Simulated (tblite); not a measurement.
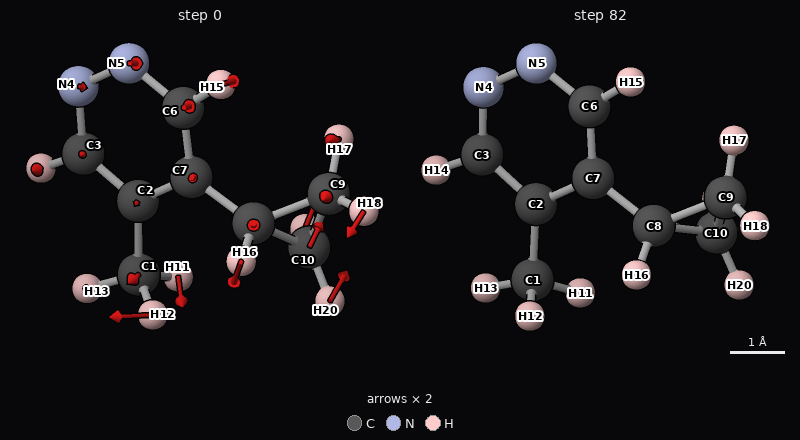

The structure of C8H10N2 before (left) and after (right) a relaxation, at one scale. The red arrows give the displacements, 2 times their true length.

Style: ball-and-stick. Shown from a free direction.

Computed with GFN2-xTB geometry optimisation, gas phase in tblite 0.8.0. 

**Describe what moved and what it gained.**

An H atom moves most after the best rigid fit: 0.60 Å. By element the largest moves are H 0.60 Å, C 0.33 Å, N 0.24 Å. Among the contacts that change: C–N 1.363 → 1.317 Å, N–N 1.343 → 1.299 Å, C–C 1.506 → 1.481 Å, C–C 1.511 → 1.498 Å. Among the angles between lasting bonds that change: C–C–C 118.5° → 121.7°, C–C–C 118.8° → 116.1°, C–C–C 123.1° → 120.7°. Groups turn about C–C by about 25°, C–C by about 20°. The energy falls by 5.14 kcal/mol in 82 geometry steps.

Timing: the GFN2-xTB geometry optimisation behind this (20 atoms in its input) took 0.61 s on one thread of Arm Neoverse V1, with a peak memory of 0.18 GiB. The host was shared with other jobs, which can slow a run.
